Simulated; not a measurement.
C3H9NSi: several calculations on one system

Part 1: Relaxation

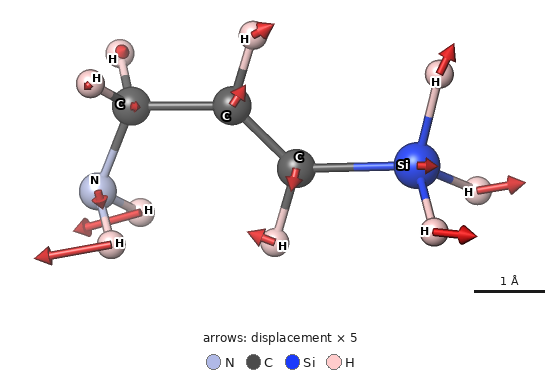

This is a relaxation of C3H9NSi. The starting structure is drawn; red arrows show the displacements, 5 times their true length. The two geometries are superimposed by the best rigid fit.

The picture is a ball-and-stick view, seen at a tilt.

The run was meant to prepare an end point of a later path (torsion) calculation, from a guessed geometry; whether the relaxed structure still is that end point isn't judged here.

These are results of RKS PBE-D4/6-31G, not measurements.

Input file:
```yaml
crystal:
  periodic: [false, false, false]
  atoms:
    - { symbol: "N", position_ang: [-1.0367, -1.2206, 1.8045] }
    - { symbol: C, position_ang: [0.2048, -1.4241, 1.1789] }
    - { symbol: C, position_ang: [0.5296, -0.4754, 0.0519] }
    - { symbol: C, position_ang: [-0.0932, 0.5565, -0.4195] }
    - { symbol: Si, position_ang: [0.325, 1.6612, -1.8033] }
    - { symbol: H, position_ang: [-1.8057, -1.2169, 1.0747] }
    - { symbol: H, position_ang: [-1.0766, -0.222, 2.1578] }
    - { symbol: H, position_ang: [0.2643, -2.4283, 0.7849] }
    - { symbol: H, position_ang: [0.9862, -1.342, 1.9949] }
    - { symbol: H, position_ang: [1.5407, -0.6829, -0.3527] }
    - { symbol: H, position_ang: [-1.1511, 0.7887, 0.0126] }
    - { symbol: H, position_ang: [-0.6528, 1.5836, -2.8648] }
    - { symbol: H, position_ang: [1.6131, 1.316, -2.3191] }
    - { symbol: H, position_ang: [0.3396, 3.0772, -1.2719] }
basis:
  gaussian: { orbitals: "6-31G" }
hamiltonian:
  xc: pbe
  dispersion: d4
relax:
  f_tol: 0.015
  max_steps: 40
```

Command:
```bash
dft run input.yaml --threads 1 --pin off --max-ram 2048MiB --backend cpu --events-out ev --progress --plain --runs-dir out
```

Question: What did the optimiser do to the structure, and how much energy did it gain?

Answer: H6 moves most after the best rigid fit: 0.23 Å. Largest moves by element: H 0.23 Å, C 0.07 Å, Si 0.06 Å, N 0.06 Å. Some distances before and after: Si5–H13 1.430 → 1.516 Å, C4–Si5 1.819 → 1.893 Å, Si5–H12 1.445 → 1.518 Å, C4–H11 1.166 → 1.101 Å. Among the angles between lasting bonds that change: H6–N1–H7 101.5° → 112.5°, C2–C3–C4 132.1° → 124.8°, C2–N1–H7 108.5° → 115.3°. The energy falls by 63.8 kJ/mol in 5 accepted moves (7 points after the start). The largest force component goes from 4.4 to 0.012 eV/Å. The line search rejected the trial steps at points 3, 5 of the run, counted from 0.

Part 2: Relaxation

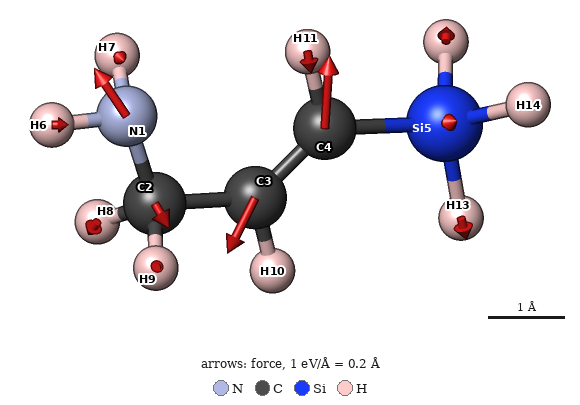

Starting geometry of C3H9NSi with the computed forces as red arrows. A ball-and-stick model, seen at a tilt.

The run was meant to prepare an end point of a later path (torsion) calculation, from a guessed geometry; whether the relaxed structure still is that end point isn't judged here.

Computed with an electronic-structure code, RKS PBE-D4/6-31G.

Input
```yaml
crystal:
  periodic: [false, false, false]
  atoms:
    - { symbol: "N", position_ang: [-1.0367, -1.2206, 1.8045] }
    - { symbol: C, position_ang: [0.2048, -1.4241, 1.1789] }
    - { symbol: C, position_ang: [1.41295, -1.3028, 2.07406] }
    - { symbol: C, position_ang: [1.5321, -1.11144, 3.34846] }
    - { symbol: Si, position_ang: [3.01691, -0.9455, 4.38671] }
    - { symbol: H, position_ang: [-1.8057, -1.2169, 1.0747] }
    - { symbol: H, position_ang: [-1.0766, -0.222, 2.1578] }
    - { symbol: H, position_ang: [0.33223, -0.72458, 0.3655] }
    - { symbol: H, position_ang: [0.16122, -2.45937, 0.7212] }
    - { symbol: H, position_ang: [2.3409, -1.51909, 1.5073] }
    - { symbol: H, position_ang: [0.55785, -0.89807, 3.95268] }
    - { symbol: H, position_ang: [3.10522, 0.36521, 4.9893] }
    - { symbol: H, position_ang: [4.18368, -1.18293, 3.59506] }
    - { symbol: H, position_ang: [2.92063, -1.97262, 5.49279] }
basis:
  gaussian: { orbitals: "6-31G" }
hamiltonian:
  xc: pbe
  dispersion: d4
relax:
  f_tol: 0.015
  max_steps: 40
```

Launched with:
```bash
dft run input.yaml --threads 1 --pin off --max-ram 2048MiB --backend cpu --events-out ev --progress --plain --runs-dir out
```

> What follows when this structure is relaxed?

It isn't relaxed: the largest force vector, on C4, is 5.05 eV/Å. The final displacements have little in common with the starting forces (cosine between the two patterns 0.28). The energy falls by 72.6 kJ/mol in 8 accepted moves (12 points after the start). The largest force component goes from 3.8 to 0.0095 eV/Å. The line search rejected the trial steps at points 4, 7, 9, 11 of the run, counted from 0. H6 moves most after the best rigid fit: 0.41 Å. Largest moves by element: H 0.41 Å, N 0.20 Å, C 0.11 Å, Si 0.06 Å. Near-neighbour distances that change, for instance: Si5–H13 1.430 → 1.517 Å, Si5–H12 1.445 → 1.519 Å, C4–Si5 1.819 → 1.892 Å, C4–H11 1.166 → 1.099 Å. Bond angles that change, for instance: H6–N1–H7 101.5° → 113.2°, C2–C3–C4 132.1° → 124.3°, Si5–C4–H11 111.7° → 119.3°. Cost: 57 s on 1 thread of Arm Neoverse V1, on a shared host, peak memory 0.15 GiB.

Part 3: Path

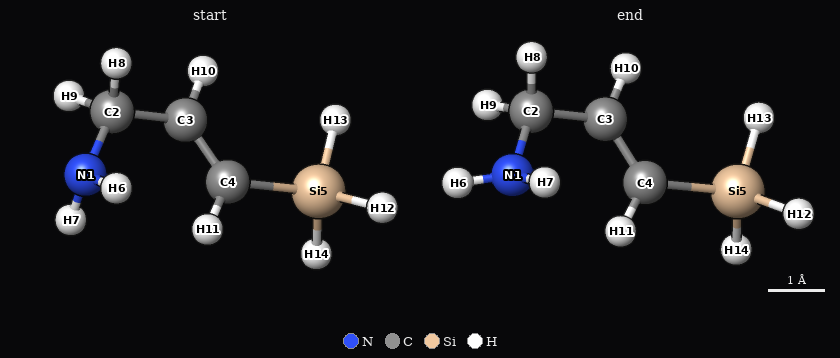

The two relaxed end points of a path for C3H9NSi. A ball-and-stick model, seen at a tilt.

Theory: RKS PBE-D4/6-31G.

The input:
```yaml
crystal:
  periodic: [false, false, false]
  atoms:
    - { symbol: "N", position_ang: [-1.081257, -1.181829, 1.814592] }
    - { symbol: C, position_ang: [0.209441, -1.395821, 1.172426] }
    - { symbol: C, position_ang: [0.600039, -0.457087, 0.037783] }
    - { symbol: C, position_ang: [-0.164479, 0.558677, -0.420692] }
    - { symbol: Si, position_ang: [0.338841, 1.716118, -1.831837] }
    - { symbol: H, position_ang: [-1.89612, -1.363743, 1.228788] }
    - { symbol: H, position_ang: [-1.167209, -0.313983, 2.34353] }
    - { symbol: H, position_ang: [0.243508, -2.437712, 0.794378] }
    - { symbol: H, position_ang: [0.998536, -1.353915, 1.950379] }
    - { symbol: H, position_ang: [1.585039, -0.657449, -0.411201] }
    - { symbol: H, position_ang: [-1.14083, 0.717546, 0.063183] }
    - { symbol: H, position_ang: [-0.641405, 1.653077, -2.989311] }
    - { symbol: H, position_ang: [1.710023, 1.322995, -2.344032] }
    - { symbol: H, position_ang: [0.393072, 3.164127, -1.379086] }
basis:
  gaussian: { orbitals: "6-31G" }
hamiltonian:
  xc: pbe
  dispersion: d4
neb:
  order_check: false
  images: 5
  f_tol: 0.05
  max_iterations: 60
  initial_path: idpp
  final_atoms:
    - { symbol: "N", position_ang: [-1.1532308, -1.02231071, 1.67957753] }
    - { symbol: C, position_ang: [0.18145106, -1.31576451, 1.17210401] }
    - { symbol: C, position_ang: [0.58178882, -0.42523053, 0.01148002] }
    - { symbol: C, position_ang: [-0.11204313, 0.66367885, -0.38828191] }
    - { symbol: Si, position_ang: [0.39239971, 1.75727013, -1.84805399] }
    - { symbol: H, position_ang: [-1.33503172, -1.29707907, 2.64227033] }
    - { symbol: H, position_ang: [-1.91821594, -1.25103, 1.04533365] }
    - { symbol: H, position_ang: [0.33191698, -2.37760165, 0.85203238] }
    - { symbol: H, position_ang: [0.90285931, -1.15994686, 1.99950441] }
    - { symbol: H, position_ang: [1.49847265, -0.7330143, -0.5127892] }
    - { symbol: H, position_ang: [-1.00916861, 0.92198371, 0.19191621] }
    - { symbol: H, position_ang: [-0.67697692, 1.79143889, -2.92636124] }
    - { symbol: H, position_ang: [1.67030487, 1.22386021, -2.46706456] }
    - { symbol: H, position_ang: [0.63267272, 3.19474684, -1.42276762] }
```

Run as
```bash
dft run input.yaml --threads 1 --pin off --max-ram 2048MiB --backend cpu --events-out ev --progress --plain --runs-dir out
```

### Predict the minimum-energy path and its barrier.

Forward barrier 18.5 kJ/mol, backward barrier 14.3 kJ/mol, with image 3 at the top; the reaction energy is +4.2 kJ/mol. The motion is a rotation about the N1–C2 bond by about 135°. No bond forms or breaks between the ends. Among the angles between lasting bonds that change up to the highest image: N1–C2–H8 108.4° → 112.1°, C2–N1–H7 115.3° → 118.6°. The band converged in 19 iterations, with a climbing image at the top. At the top, the vibrational analysis gives one imaginary mode (364i cm⁻¹), as a transition state must have.

Energies of the converged images:

| image | path (Å) | E (kJ/mol) |
| --- | --- | --- |
| 0 | 0.00 | 0.0 |
| 1 | 0.69 | 5.7 |
| 2 | 1.39 | 6.6 |
| 3 | 2.08 | 18.5 |
| 4 | 2.58 | 13.2 |
| 5 | 3.08 | 6.2 |
| 6 | 3.58 | 4.2 |

The geometry at the top of the path:

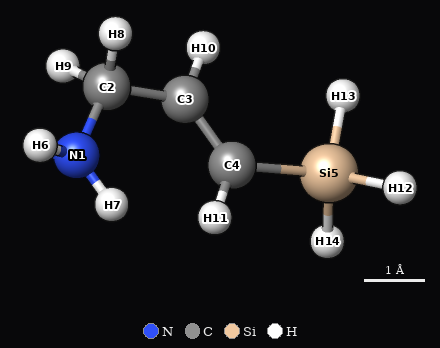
